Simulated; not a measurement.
# Lattice dynamics of Li2TaNbO4 (built on the sites of a database entry of LiNbO2)

The cell of Li2TaNbO4 (built on the sites of a database entry of LiNbO2) is at rest. What are its phonons? After the zone centre comes a 3×3×1 q mesh on a 9×9×4 k mesh.

Program: an electronic-structure code. Level of theory: DFT LDA, scalar-relativistic, plane waves, PAW. Results are calculated unless marked as measured.

The structure was built from a prototype and need not be the compound's stable phase.

### 1. Set-up

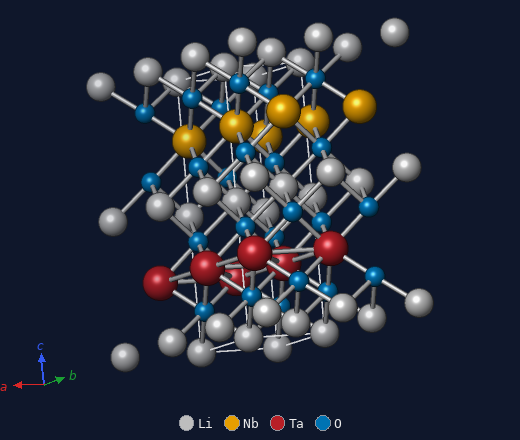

The cell as given, from a free direction (lithium light grey, niobium orange, tantalum red, oxygen blue). 2×3×1 cells are drawn. Bonds to atoms that aren't drawn are left out. Some periodic images of atoms are drawn too.

Coordinates:

```cif
data_structure
_symmetry_space_group_name_H-M 'P-6m2'
_symmetry_Int_Tables_number 187
_cell_length_a 2.8660
_cell_length_b 2.8660
_cell_length_c 10.2483
_cell_angle_alpha 90.000
_cell_angle_beta 90.000
_cell_angle_gamma 120.000
_cell_volume 72.90
loop_
_atom_site_label
_atom_site_type_symbol
_atom_site_symmetry_multiplicity
_atom_site_Wyckoff_symbol
_atom_site_fract_x
_atom_site_fract_y
_atom_site_fract_z
_atom_site_occupancy
Li1 Li 2 g 0.00000 0.00000 0.74955 1
Nb1 Nb 1 d 0.33333 0.66667 0.50000 1
Ta1 Ta 1 e 0.66667 0.33333 0.00000 1
O1 O 2 h 0.33333 0.66667 0.87157 1
O2 O 2 i 0.66667 0.33333 0.37238 1
```

### 2. Linear response at the zone centre

The cell comes from relaxations at this level that are not shown. The zone centre comes first: it holds the modes that light can see, as far as symmetry allows. The response to a homogeneous field gives the Born charges and the dielectric tensor.

input.yaml

```yaml
crystal:
  lattice:
    - [2.8660296729, 2.8063e-06, 0.0]
    - [-1.4330172668, 2.4820531016, 0.0]
    - [0.0, 0.0, 10.2482946898]
  atoms:
    - { symbol: Li, position: [0.0, 0.0, -0.0004504352] }
    - { symbol: Li, position: [0.0, 0.0, 0.5004504352] }
    - { symbol: Nb, position: [0.3333333333, 0.6666666667, 0.75] }
    - { symbol: Ta, position: [0.6666666667, 0.3333333333, 0.25] }
    - { symbol: O, position: [0.3333333333, 0.6666666667, 0.1215667146] }
    - { symbol: O, position: [0.6666666667, 0.3333333333, 0.6223846146] }
    - { symbol: O, position: [0.3333333333, 0.6666666667, 0.3784332854] }
    - { symbol: O, position: [0.6666666667, 0.3333333333, 0.8776153854] }
kpoints:
  mp_grid: { grid: [9, 9, 4] }
hamiltonian:
  xc: lda
scf:
  occupations: { method: fixed }
output:
  eigenvalues: true
phonons:
  method: dfpt
  dielectric: true
  rigid_motions: translations
```

On the command line:

```sh
$ dft run input.yaml --threads 8 --pin off --max-ram 14336MiB --backend cpu --events-out ev --progress --plain --runs-dir out
```

Numbers of over 12 decimals in the logs are rounded to 6 here.

What it wrote:

```text
Engine: dft, aarch64-unknown-linux-gnu
Pseudopotentials: kind: paw
Pseudopotential: Li, paw, valence charge 3, recommended cutoff 420 eV (normal), Li.paw
Pseudopotential: Nb, paw, valence charge 13, recommended cutoff 420 eV (normal), Nb.paw
Pseudopotential: Ta, paw, valence charge 13, recommended cutoff 420 eV (normal), Ta.paw
Pseudopotential: O, paw, valence charge 6, recommended cutoff 420 eV (normal), O.paw
Functional definition: SPW92
  exchange = slater_x
  correlation = pw_c
Crystal: 8 atoms, lattice volume = 72.903 Å³
Basis set: ecut = 420 eV, 1439 PW (Γ), exchange–correlation on 40×40×144 points (8 copies of the dense FFT grid, shifted against one another)
Bands: 36, of which v1, the nominal top of the filled ones, is band 28 counted from 1 (27 counted from 0)
Symmetry: 12 space group operations
k-points: 95 of 324 (irreducible under 2 space group operations, time reversal used)
Non-local potential: Li, projectors of the file, l = 0: 3, l = 1: 2, l = 2: 1
Non-local potential: Nb, projectors of the file, l = 0: 3, l = 1: 2, l = 2: 2, l = 3: 1
Non-local potential: Ta, projectors of the file, l = 0: 3, l = 1: 2, l = 2: 2, l = 3: 1
Non-local potential: O, projectors of the file, l = 0: 2, l = 1: 2, l = 2: 1
PAW form: soft (Blöchl's): semilocal exchange-correlation on the pseudo side does not see the compensation charge
PAW frozen core: Nb, regenerated for the run's functional, and the local potential with it (the file was generated under x = pbe(κ = 0.804, μ = 0.219515), c = pbe(β = 0.066725))
PAW frozen core: Ta, regenerated for the run's functional, and the local potential with it (the file was generated under x = pbe(κ = 0.804, μ = 0.219515), c = pbe(β = 0.066725))
PAW frozen core: O, regenerated for the run's functional, and the local potential with it (the file was generated under x = pbe(κ = 0.804, μ = 0.219515), c = pbe(β = 0.066725))
PAW one-centre angular grid: Li, 110 points (default); XC on 64 Gauss nodes
PAW one-centre angular grid: Nb, 590 points (default); XC on 64 Gauss nodes
PAW one-centre angular grid: Ta, 590 points (default); XC on 64 Gauss nodes
PAW one-centre angular grid: O, 110 points (default); XC on 64 Gauss nodes
Initial density: superposition of atomic densities (neutral atoms: chi_scale 0, normalization atom), corrected by the library's trained network
Initial wavefunctions: pseudopotential atomic-orbital guess
Functional: x = slater, c = lda
SCF iter   1: F=—  HF=-16759.879453 eV  |F-HF|=—  |Δ(HF+E_count)|=         —  Δρ=2.39e-2  dr2=3.75e-1  ethr=1.77e-3  ⟨swp⟩=5.0  Hψ=13266  notcnv=0  defer=565
preconditioner: auto → Resta (q_TF=auto, 2.611 Å⁻¹)  ε∞=5.7  [insulator: Δε(μ)=1.399 eV  Ē_g=12.054 eV  n_scr=26 (ndim 8)  ℏωp=26.1 eV  f_vac=0.000  ε∞_Penn≈5.7]
SCF iter   2: F=—  HF=-16759.790053 eV  |F-HF|=—  |Δ(HF+E_count)|=   8.94e-2  Δρ=8.05e-3  dr2=2.64e-2  ethr=6.70e-4  ⟨swp⟩=2.3  Hψ=5588  notcnv=0  defer=552
SCF iter   3: F=—  HF=-16759.783219 eV  |F-HF|=—  |Δ(HF+E_count)|=   6.83e-3  Δρ=3.58e-3  dr2=6.76e-3  ethr=4.71e-5  ⟨swp⟩=2.0  Hψ=4909  notcnv=0  defer=570
SCF iter   4: F=—  HF=-16759.781447 eV  |F-HF|=—  |Δ(HF+E_count)|=   1.77e-3  Δρ=1.25e-3  dr2=1.01e-3  ethr=1.21e-5  ⟨swp⟩=2.8  Hψ=5611  notcnv=0  defer=562
SCF iter   5: F=—  HF=-16759.781184 eV  |F-HF|=—  |Δ(HF+E_count)|=   2.63e-4  Δρ=4.15e-4  dr2=1.60e-4  ethr=1.80e-6  ⟨swp⟩=2.0  Hψ=4912  notcnv=0  defer=539
SCF iter   6: F=—  HF=-16759.781144 eV  |F-HF|=—  |Δ(HF+E_count)|=   3.91e-5  Δρ=8.29e-5  dr2=1.81e-5  ethr=2.86e-7  ⟨swp⟩=2.0  Hψ=4374  notcnv=0  defer=183
SCF iter   7: F=—  HF=-16759.781140 eV  |F-HF|=—  |Δ(HF+E_count)|=   4.65e-6  Δρ=2.48e-5  dr2=1.26e-6  ethr=3.22e-8  ⟨swp⟩=2.0  Hψ=4311  notcnv=0  defer=169
SCF iter   8: F=—  HF=-16759.781144 eV  |F-HF|=—  |Δ(HF+E_count)|=   4.61e-6  Δρ=6.91e-6  dr2=5.12e-8  ethr=2.25e-9  ⟨swp⟩=2.0  Hψ=5826  notcnv=0  defer=169
SCF iter   9: F=—  HF=-16759.781144 eV  |F-HF|=—  |Δ(HF+E_count)|=   1.13e-8  Δρ=1.11e-6  dr2=9.94e-10  ethr=9.14e-11  ⟨swp⟩=2.0  Hψ=5681  notcnv=0  defer=169
SCF iter  10: F=-16759.781144 eV  HF=-16759.781144 eV  |F-HF|=7.28e-12  |Δ(HF+E_count)|=  1.09e-11  Δρ=2.20e-7  dr2=3.00e-11  ethr=1.00e-12  ⟨swp⟩=12.4  Hψ=18983  notcnv=0
SCF 1 converged in 10 iterations: F = -16759.781144 eV  dr2 = 3.00e-11
  greatest PAW one-centre occupation: 1.000 electrons in one spin orbital (limit 2), on the Li atom at site 1 (counted from 0), in its partial waves of l = 0
NSCF: frozen V_eff on 4 k-points
DFPT response loops at Γ: preconditioner auto → Resta (q_TF=auto, 2.611 Å⁻¹)  ε∞=6.2 (no band partly filled); β = 1.00, the filter's whole step (`scf.mixing.beta` (0.50) is not read by the response loops at its default; to damp them type it under 1.00, their step now; it binds the ground state too); Broyden in place of MSR1
── the response to a field inside a basis, on 10×10×4 k-points: an SCF that follows is theirs, and a resumed run solves both again ──
Bands: 29, of which v1, the nominal top of the filled ones, is band 28 counted from 1 (27 counted from 0)
k-points: 60 of 400 (irreducible under 4 space group operations, time reversal used)
Initial density: handed on by an earlier stage of this run
Initial wavefunctions: pseudopotential atomic-orbital guess (no wavefunctions were taken with the density)
Eigensolver: Dense (60 Hₖ)
SCF iter   1: F=—  HF=-16759.739777 eV  |F-HF|=—  |Δ(HF+E_count)|=         —  Δρ=5.75e-4  dr2=5.25e-5  ethr=1.00e-1
preconditioner: auto → Resta (q_TF=auto, 2.611 Å⁻¹)  ε∞=6.7  [insulator: Δε(μ)=1.700 eV  Ē_g=10.943 eV  n_scr=26 (ndim 8)  ℏωp=26.1 eV  f_vac=0.000  ε∞_Penn≈6.7]
SCF iter   2: F=—  HF=-16759.739760 eV  |F-HF|=—  |Δ(HF+E_count)|=   1.65e-5  Δρ=2.47e-4  dr2=1.71e-5  ethr=9.38e-8
SCF iter   3: F=—  HF=-16759.739757 eV  |F-HF|=—  |Δ(HF+E_count)|=   3.36e-6  Δρ=1.18e-4  dr2=2.58e-6  ethr=3.05e-8
SCF iter   4: F=-16759.739756 eV  HF=-16759.739756 eV  |F-HF|=5.83e-8  |Δ(HF+E_count)|=   6.97e-7  Δρ=1.11e-5  dr2=9.33e-8  ethr=4.61e-9
SCF 1 converged in 4 iterations: F = -16759.739756 eV  dr2 = 9.33e-8
DFPT response loops at Γ: preconditioner auto → Resta (q_TF=auto, 2.611 Å⁻¹)  ε∞=5.9 (no band partly filled); β = 1.00, the filter's whole step (`scf.mixing.beta` (0.50) is not read by the response loops at its default; to damp them type it under 1.00, their step now; it binds the ground state too); Broyden in place of MSR1
WARN: field response: ε∞ stands inside a basis, on 10×10×4 points; the force constants stand on the 9×9×4 k-mesh, whose period is 11.98 times the interband length at k = (0.0000, 0.0000, 0.0000), direct gap 1.551 eV, under 14: take them and everything formed from them as unconverged, and compare with a denser kpoints.mp_grid
SCF converged after 10 iterations
Free energy (F): -16759.781144 eV
Harris-Foulkes:  -16759.781144 eV  (|F-HF|=7.28e-12)
Internal energy: -16759.781144 eV  (E = F + TS)
E sigma→0 (E₀):  -16759.781144 eV
Fermi energy:    14.348014 eV
--- Per-component energies (eV) ---
  E_band       = -336.351656
  E_kinetic    = 1517.810786
  E_local      = -2990.334760  (includes V_loc(G=0)·N_el)
  E_nonlocal   = 277.118189
  E_hartree    = 1042.697262
  E_xc         = -709.132449
  E_vxc        = -825.949612  (∫ρ·V_xc dr)
  E_paw        = -11740.688869  (= ΣΔE_a)
  E_vpaw       = -400.401361  (= ΣTr[D̂ρ^β])
  E_aug_tail   = 0.010521  (compensation charges beyond the density's cutoff)
  E_ewald      = -4158.334107
  E_core_change = 1.072283  (= ΣΔE_core)
  E_smearing   = -0.000000  (= −TS)
  E_closure    = 0.000000  (closes the sum)
  Σ components = -16759.781144   (vs F -16759.781144, Δ=0.00e0)
--- Band table (eV; the first three rows and the last of 95) ---
  k-point 0: bands = [... 24 lower, 9.6775, 10.3922, 13.7796, 14.3480, 15.8993, 15.8993, 16.4439, 16.4439, ... 4 higher]
  k-point 1: bands = [... 24 lower, 9.6659, 10.1515, 13.8742, 14.3097, 15.9018, 15.9018, 16.4413, 16.4413, ... 4 higher]
  k-point 2: bands = [... 24 lower, 9.6490, 9.6490, 13.9897, 14.2474, 15.9045, 15.9045, 16.4388, 16.4388, ... 4 higher]
  k-point 94: bands = [... 24 lower, 9.7312, 9.7976, 12.7724, 13.0653, 16.5957, 17.1709, 17.7740, 18.3367, ... 4 higher]
--- Phonons (Γ-DFPT): 10 representative perturbations + reference, on 95 of 324 k-points (Σ response iterations 35) ---
  k mesh reduced under 2 symmetry operations, with k and −k counted as one. Each operation leaves every solved perturbation unchanged. A smaller set is not considered because the run solves the response to a homogeneous field
  ASR residual: 1.177e-4 → 0.000e0 eV/Å²; symmetrization residual: 1.963e-4 eV/Å²
  ASR residual per site (eV/Å²): 7.42e-5 7.42e-5 5.61e-5 3.61e-5 1.08e-5 1.18e-4 1.08e-5 1.18e-4
  Γ frequencies (cm⁻¹): 0.00 0.00 0.00 65.25 65.25 129.90 225.03 225.03 232.12 232.12 424.58 431.20 431.20 436.86 436.86 437.38 437.38 469.62 469.62 503.91 619.39 645.36 691.30 710.47
  ε∞ (high-frequency dielectric tensor):
       10.250143    -0.000000     0.000000
       -0.000000    10.250143     0.000000
        0.000000     0.000000     3.859819
  ε⁰ (static dielectric tensor: ions relaxed, cell fixed):
       17.008563    -0.000000     0.000000
       -0.000000    17.008563    -0.000000
        0.000000    -0.000000     8.790146
  ε⁰ − ε∞ (ionic part):
        6.758420    -0.000000     0.000000
       -0.000000     6.758420    -0.000000
        0.000000    -0.000000     4.930327
  softest optical mode at Γ: 65.25 cm⁻¹; the repairs (sum rule, projections) moved no ω² at Γ by more than (13.69 cm⁻¹)²
  Born effective charges Z* (e; rows j = field, columns β = displacement):
    site 0:
         1.11219   -0.00000    0.00000
        -0.00000    1.11219    0.00000
         0.00000    0.00000    1.70650
    site 1:
         1.11219   -0.00000    0.00000
        -0.00000    1.11219    0.00000
         0.00000    0.00000    1.70650
    site 2:
         2.49779   -0.00000    0.00000
        -0.00000    2.49779    0.00000
         0.00000    0.00000    1.41840
    site 3:
         2.76621   -0.00000    0.00000
        -0.00000    2.76621    0.00000
         0.00000    0.00000    1.50513
    site 4:
        -1.93670    0.00000   -0.00000
         0.00000   -1.93670    0.00000
        -0.00000   -0.00000   -1.60941
    site 5:
        -1.80750    0.00000   -0.00000
         0.00000   -1.80750   -0.00000
        -0.00000   -0.00000   -1.55885
    site 6:
        -1.93670    0.00000   -0.00000
         0.00000   -1.93670   -0.00000
        -0.00000   -0.00000   -1.60941
    site 7:
        -1.80750    0.00000   -0.00000
         0.00000   -1.80750    0.00000
        -0.00000   -0.00000   -1.55885
  Z* charge neutrality: 5.005e-3 e pre-enforcement
  solved inside a basis spanned on kpoints, on 10×10×4 k-points, its susceptibility summed on 16×16×4: ε∞ is read to err by 4.7e-2, Z* by 1.6e-2 e (field_mesh: kpoints solves on kpoints); Z* is corrected for what the basis lacks
  optical modes at Γ without the LO–TO term, one row a degenerate level:
      ω (cm⁻¹)  modes    IR ((D/Å)²/amu)
         65.25      2             0.0000
        129.90      1             0.0001
        225.03      2             0.0000
        232.12      2            11.4225
        424.58      1            26.6661
        431.20      2             0.0000
        436.86      2            29.4725
[...]
optical modes at Γ + LO–TO along q̂ = [1.0000, 0.0000, 0.0000]:
      ω (cm⁻¹)  modes    IR ((D/Å)²/amu)
[...]
optical modes at Γ + LO–TO along q̂ = [0.0000, 1.0000, 0.0000]:
      ω (cm⁻¹)  modes    IR ((D/Å)²/amu)
[...]
optical modes at Γ + LO–TO along q̂ = [0.0000, 0.0000, 1.0000]:
      ω (cm⁻¹)  modes    IR ((D/Å)²/amu)
[...]
225.03      2             0.0000
        232.12      2            11.4225
        431.20      2             0.0000
        436.86      2            29.4725
        437.38      2             0.0000
        469.62      2            21.0823
        503.91      1             0.0000
        546.92      1             5.8558
        645.36      1             0.0000
        691.30      1             0.0000
        702.67      1             5.7911
        733.69      1            22.9816
```

The job ended after 65 s (8 threads of Arm Neoverse V2, shared host; peak memory 1.3 GiB; 7.8 min of CPU time).

This step gave:

| Quantity | Value |
| --- | --- |
| gap on the k-mesh | 1.551 eV |
| volume per atom | 9.113 Å³ |
| sum-rule residual before enforcement | 1.18e-4 eV/Å² |
| miss of the charge sum rule | 0.005005 e |
| estimated error of the dielectric tensor | 0.04678 |
| estimated error of the Born charges | 0.01597 e |
| point group | -6m2 |
| highest optical mode at the zone centre (no LO-TO term) | 710.5 cm⁻¹ |
| lowest optical zone-centre mode | 65.25 cm⁻¹ |
| mean high-frequency dielectric constant | 8.12 |
| largest Born charge (third of the trace) | 2.346 e |
| mean static dielectric constant | 14.27 |
| top of the zone-centre spectrum with the field | 733.7 cm⁻¹ |

Without the LO-TO term. Patterns of degenerate modes are one choice out of their space. The modes at Γ (shares of kinetic energy by element, %):

```
mode  frequency (cm⁻¹)  symmetry  Li %  Nb %  Ta %  O %
   1               0.0  acoustic     4    26    51   18
   2               0.0  acoustic     4    26    51   18
   3               0.0  acoustic     4    26    51   18
   4              65.2        E'     0    47    33   19
   5              65.2        E'     0    47    33   19
   6             129.9      A2''     0    48    34   18
   7             225.0       E''    98     0     0    2
   8             225.0       E''    98     0     0    2
   9             232.1        E'    94     3     2    0
  10             232.1        E'    94     3     2    0
  11             424.6      A2''    92     1     0    7
  12             431.2       E''     2     0     0   98
  13             431.2       E''     2     0     0   98
  14             436.9        E'     1     0    13   86
  15             436.9        E'     1     0    13   86
  16             437.4       E''     0     0     0  100
  17             437.4       E''     0     0     0  100
  18             469.6        E'     0    23     0   77
  19             469.6        E'     0    23     0   77
  20             503.9       A1'    67     0     0   33
  21             619.4      A2''     4    10    11   76
  22             645.4       A1'     0     0     0  100
  23             691.3       A1'    33     0     0   67
  24             710.5      A2''     0    15     3   81
```

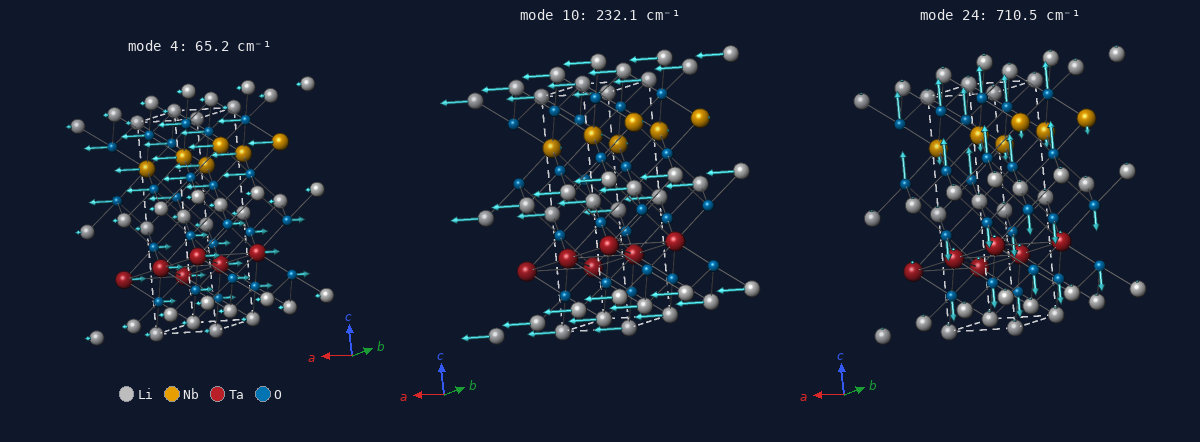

Displacement patterns of modes 4, 10 and 24 at Γ; arrows are exaggerated. Bonds to atoms that aren't drawn are left out. 2×3×1 cells are drawn. Some periodic images of atoms are drawn too.

Optical modes at the zone centre, without and with the macroscopic field of the longitudinal modes; each column is sorted by frequency, so a row need not hold one and the same mode. Modes with and without the field, by row:

```
rank among optical modes  no field (cm⁻¹)  q along (1, 0, 0) (cm⁻¹)  q along (0, 0, 1) (cm⁻¹)
                       1             65.2                      65.2                      65.2
                       2             65.2                      65.2                      65.2
                       3            129.9                     129.9                     129.9
                       4              225                       225                       225
                       5              225                       225                       225
                       6            232.1                     232.1                     232.1
                       7            232.1                     254.1                     232.1
                       8            424.6                     424.6                     431.2
                       9            431.2                     431.2                     431.2
                      10            431.2                     431.2                     436.9
                      11            436.9                     436.9                     436.9
                      12            436.9                     437.4                     437.4
                      13            437.4                     437.4                     437.4
                      14            437.4                     453.2                     469.6
                      15            469.6                     469.6                     469.6
                      16            469.6                     503.9                     503.9
                      17            503.9                     532.7                     546.9
                      18            619.4                     619.4                     645.4
                      19            645.4                     645.4                     691.3
                      20            691.3                     691.3                     702.7
                      21            710.5                     710.5                     733.7
```

Born charge (rows field, columns displacement) (e), principal values of the symmetric part by kind of site:

```
atom  atoms with these values    low  middle   high   mean
 Li1                        2   1.11    1.11   1.71   1.31
 Nb3                        1   1.42    2.50   2.50   2.14
 Ta4                        1   1.51    2.77   2.77   2.35
  O5                        2  -1.94   -1.94  -1.61  -1.83
  O6                        2  -1.81   -1.81  -1.56  -1.72
```

In full for Ta4:

```
2.77 0.00 0.00
0.00 2.77 0.00
0.00 0.00 1.51
```

High-frequency dielectric tensor:

```
10.25  0.00  0.00
 0.00 10.25  0.00
 0.00  0.00  3.86
```

Static dielectric tensor (ions relaxed, fixed cell):

```
17.01  0.00  0.00
 0.00 17.01  0.00
 0.00  0.00  8.79
```

Transverse modes. Infrared lines, with heights relative to the strongest:

```
position (cm⁻¹)  lines merged  relative intensity
             65             1                 0.0
            130             1                 0.0
            225             1                 0.0
            232             1                  39
            425             1                  90
            431             1                 0.0
            437             2                 100
            470             1                  72
            504             1                 0.0
            619             1                  26
            645             1                 0.0
            691             1                 0.0
            710             1                 0.9
```

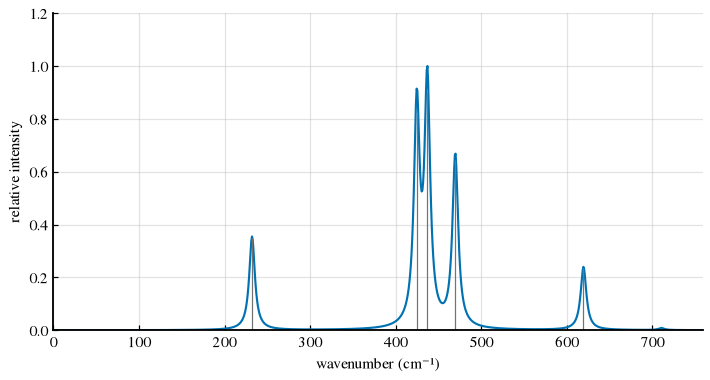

The infrared spectrum, broadened with Lorentzians of width 8 cm⁻¹; bars mark the lines.

Before it was imposed, the acoustic sum rule was missed by 1.2e-4 eV/Å² and the charge sum rule by 0.0050 e. Small misses are needed for a sound result but don't prove that mesh and cutoff are converged. The lowest optical mode is real, 65.2 cm⁻¹.

The log warns of the k mesh: “the force constants stand on the 9×9×4 k-mesh, whose period is 11.98 times the interband length at k = (0.0000, 0.0000, 0.0000), direct gap 1.551 eV, under 14: take them and everything formed from them as unconverged”.

(Part 1 of 2 ends here.)

[Logs are printed without paths, hosts, clocks, repeated set-up lines and the standing remarks that a program may print on its own settings, such as how far it seeks lower states.]

[Hosts, paths, dates, database ids (printed as entryN), source tags and the programs' standing remarks are cut or masked in the printed files.]
